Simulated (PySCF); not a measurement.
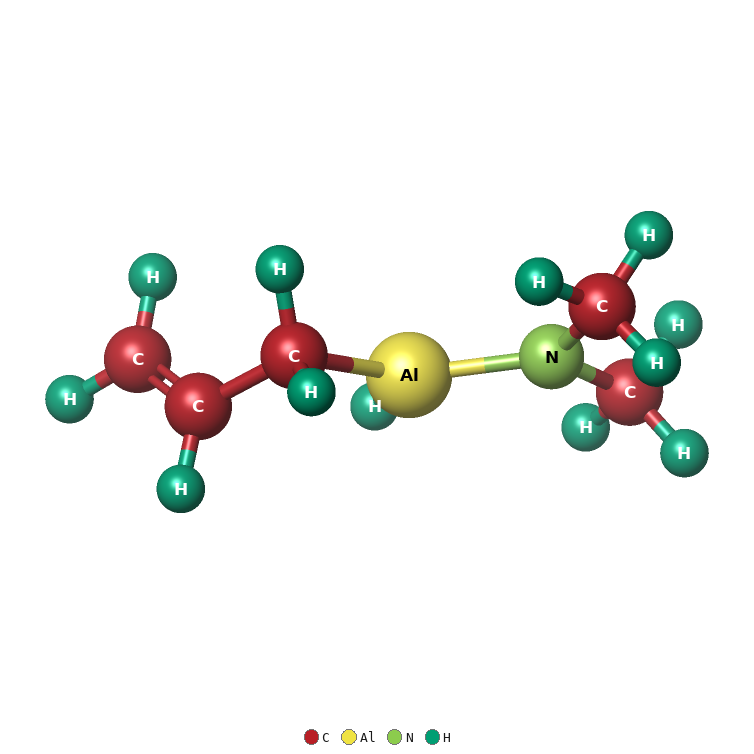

The geometry was computed by an optimisation with GFN2-xTB. No frequency run is at hand to confirm it as a minimum. Method: CAM-B3LYP/def2-SVPD, gas phase (PySCF 2.14.0). Excitations: vertical, linear response.

Estimate the HOMO–LUMO gap.

7.97 eV.

What is the mean static polarisability?

98.9 bohr³.

Give the brightest of the 8 lowest singlets at this level.

6.67 eV.

Estimate the HOMO energy (Kohn–Sham orbital).

−7.67 eV.

The geometry is semi-empirical. Around Al such bond lengths and angles can be off by a tenth of an ångström or more and by several degrees, and values that hang on the shape move with them.

Timing: the TDDFT CAM-B3LYP/def2-SVPD run behind this (19 atoms in its input) took 50 s (wall time) on one thread (processor not recorded).
